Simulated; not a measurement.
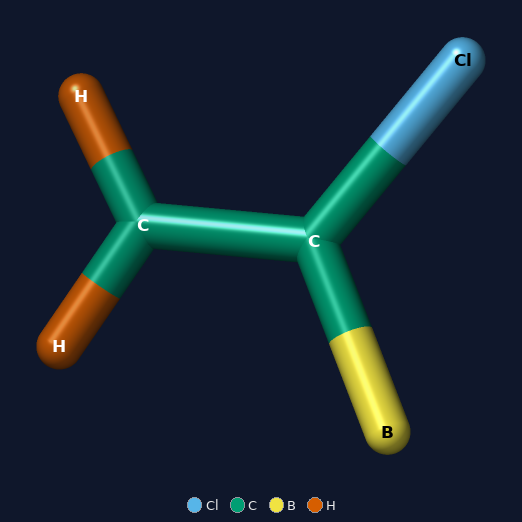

The geometry was computed by an optimisation with PBE0-D4/def2-TZVP. No frequency run is at hand to confirm it as a minimum. Level of theory: RKS PBE0-D4/def2-TZVPP.

Predict the main results.

The species is C₂H₂BCl.
- HOMO energy (Kohn–Sham orbital): −6.57 eV
- LUMO energy (Kohn–Sham orbital): −2.73 eV
- HOMO–LUMO gap: 3.84 eV

Cost: the PBE0-D4/def2-TZVPP run behind this (6 atoms in its input) needed 2.2 s of wall time on 2 threads of Intel Xeon. The host was shared, so the time is rough. The program was a development build.
